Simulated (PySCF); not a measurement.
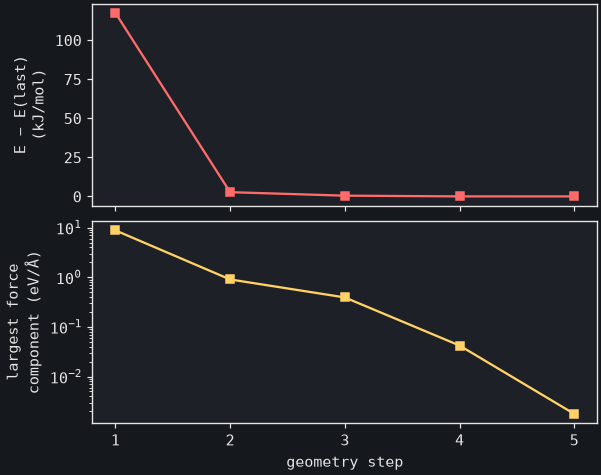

History of a geometry optimisation. The start has point group D∞h, which is kept. A held symmetry can leave a saddle point.

The run: PtO2 molecule, multiplicity 5, by UKS-based PBE0, Pt def2-TZVP with ECP60, O def2-TZVP; non-relativistic Hamiltonian with scalar-relativistic core potentials; density fitting in PySCF.

How did the optimisation end?

Answer. The optimisation met its thresholds at geometry 5, counting the start as the first. The energy fell by about 120 kJ/mol from the first step to the last. The largest force component goes from about 8.8 eV/Å at the start to 1.8 × 10⁻³ eV/Å at the end.

Timing: the PySCF run behind this (3 atoms in its input) took 5.9 s of wall time on 4 threads (processor not recorded).
